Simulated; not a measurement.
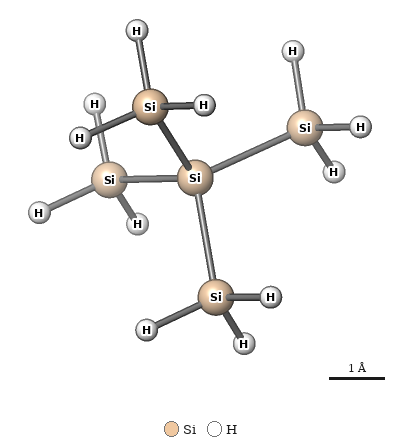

**Figure 1.** The structure (ball-and-stick view, seen at a tilt).

**Single-point calculation of Si₅H₁₂ (charge +1)**

Si₅H₁₂, charge +1, multiplicity 2, computed with MP2/6-31G*, UHF.

The geometry is that of the parent species in another charge or spin state. The geometry comes from this level: PBE0-D4/def2-TZVP.

What the program printed
```
Functional definition: HF
  name "HF"
  exchange = exact_x
  correlation = 0
2678 factors; integrals over basis functions are off by at most 6.5e-9 eV
mean field evaluation 1: about -39486.5156 eV, gradient 1.3e1 eV
mean field evaluation 2: about -39486.7371 eV, gradient 1.3e1 eV
mean field evaluation 4: about -39489.2221 eV, gradient 1.1e0 eV
mean field evaluation 8: about -39489.2872 eV, gradient 3.5e-1 eV
mean field evaluation 16: about -39489.3776 eV, gradient 2.0e-1 eV
mean field evaluation 32: about -39489.4093 eV, gradient 2.1e-8 eV
mean field evaluation 64: about -39489.4117 eV, gradient 1.7e-8 eV
mean field evaluation 96: about -39489.3043 eV, gradient 1.6e0 eV
mean field evaluation 128: about -39489.4007 eV, gradient 7.1e-2 eV
mean field -39489.41174507 eV, -1451.2091147466 hartree, gradient 2.3e-8 eV, S^2 0.762654; 14 other end points of the search recorded, 0 dependent functions left out
25 core orbitals not correlated: weight in the atoms' cores, before any rotation towards them, 1.000 or more for the frozen orbitals, at most 0.000 for the correlated occupied ones
reference -39489.41174507 eV, -1451.2091147466 hartree; 16, 15 occupied and 73, 74 virtual orbitals, 2678 factors
second order -10.58974795 eV of doubles, -0.00000000 eV of singles
Total energy: -39500.00149302 eV, -1451.5982808059 hartree
```

This output came from the following input.

Input file
```yaml
crystal:
  periodic: [false, false, false]
  atoms:
    - {symbol: Si, position_ang: [-0.373100, 1.166600, -1.986100]}
    - {symbol: Si, position_ang: [-0.001900, -0.001100, 0.002500]}
    - {symbol: Si, position_ang: [2.215500, 0.293800, 0.674300]}
    - {symbol: Si, position_ang: [-0.416100, -2.274200, -0.339800]}
    - {symbol: Si, position_ang: [-1.431100, 0.812800, 1.661200]}
    - {symbol: H, position_ang: [-0.119200, 2.618800, -1.784800]}
    - {symbol: H, position_ang: [0.535400, 0.667300, -3.053500]}
    - {symbol: H, position_ang: [-1.780200, 0.986300, -2.434900]}
    - {symbol: H, position_ang: [2.471100, -0.440400, 1.942900]}
    - {symbol: H, position_ang: [2.498300, 1.738000, 0.893800]}
    - {symbol: H, position_ang: [3.142700, -0.220400, -0.369500]}
    - {symbol: H, position_ang: [-0.165900, -3.037900, 0.912300]}
    - {symbol: H, position_ang: [0.474100, -2.804800, -1.407600]}
    - {symbol: H, position_ang: [-1.830700, -2.482700, -0.751100]}
    - {symbol: H, position_ang: [-2.850200, 0.623200, 1.256500]}
    - {symbol: H, position_ang: [-1.199600, 0.090200, 2.941100]}
    - {symbol: H, position_ang: [-1.188300, 2.264000, 1.882700]}
basis:
  gaussian: {orbitals: 6-31G_st_-spherical.json}
total_charge: 1
correlation: {method: mp2, frozen_orbitals: {H: 0, Si: 5}}
magnetization: {spin_polarized: true, initial_magnetization: 1}
accuracy: high
```

Run as:
```bash
dft run in.yaml --threads 1 --pin off --max-ram 3480MiB --events-out events.jsonl --progress --plain --runs-dir runs
```

Results in brief

```json
{"quantity": "outcome", "value": "converged"}
{"quantity": "total energy", "value": "−1451.598281 hartree"}
{"quantity": "SCF energy", "value": "−1451.209115 hartree"}
{"quantity": "MP2 energy", "value": "−1451.598281 hartree"}
{"quantity": "correlation energy", "value": "−0.389166 hartree"}
{"quantity": "basis functions", "value": "114"}
{"quantity": "⟨S²⟩", "value": "0.763"}
{"quantity": "SCF solution under orbital rotations", "value": "stable"}
{"quantity": "hardware", "value": "1 thread of Arm Neoverse V2, 24 GiB of memory available, shared host"}
{"quantity": "wall time", "value": "48 s"}
{"quantity": "peak memory", "value": "0.64 GiB"}
```
